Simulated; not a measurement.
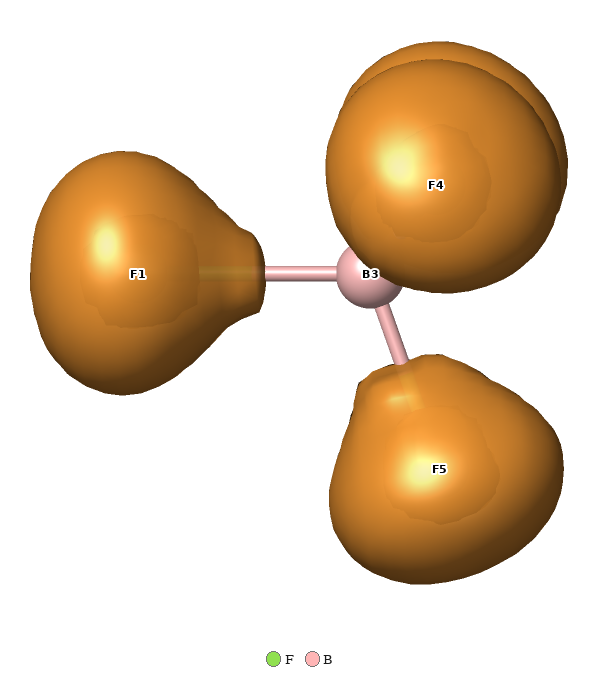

Figure 1: BF4 (charge −1). Isosurface of the electron localisation function at 0.75 (orange), seen across its widest extent. Only the valence region is drawn (cores and ρ < 0.01 e/Å³ removed).

Geometry: rigid move from PBE0-D4/def2-TZVPD.

These are results of RKS PBE0-D4/def2-TZVPPD, not measurements.

```xyz
5

F    -0.0715    0.1092   -1.3997
F     0.5913    1.1505    0.6996
B     0.0086   -0.0131    0.1679
F    -1.2862   -0.1705    0.6924
F     0.7921   -1.1286    0.5115
```

### What do the ELF domains correspond to?

The ELF exceeds this value in four regions on F in which the atom's valence shell and bonds are merged.

Values along some short contacts:
B–F (1.41 Å): the ELF peaks at about 0.85 between the atoms, as expected for a shared but strongly polarised pair. B–F (1.57 Å): the ELF peaks at about 0.85 between the atoms (a shared but strongly polarised pair).

The PBE0-D4/def2-TZVPPD run behind this (5 atoms in its input) needed 1.7 s of wall time on 4 threads of Arm Neoverse V1. Launch command: `dft run in.yaml --threads 4 --pin off --events-out ev --progress --plain --max-ram 9574MiB`. The host was shared with other jobs. The program was a development build.
